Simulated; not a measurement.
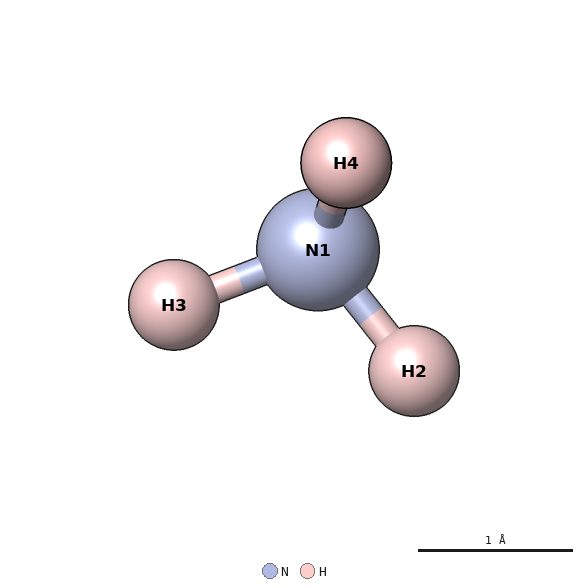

The view is orthographic, and the bar gives the scale. Computed geometry: PBE0-D4/def2-TZVP optimisation.

Give an XYZ file in the frame of the picture: x to the right, y up, z towards the viewer, origin at the mean of the atomic positions.

```xyz
4
NH3
N    0.03   0.15  -0.24
H    0.66  -0.65  -0.20
H   -0.91  -0.21  -0.14
H    0.22   0.71   0.58
```

The PBE0-D4/def2-TZVP relaxation behind this (4 atoms in its input) took 0.75 s on 4 threads of Arm Neoverse V2. The host was shared with other jobs. The program was a development build.
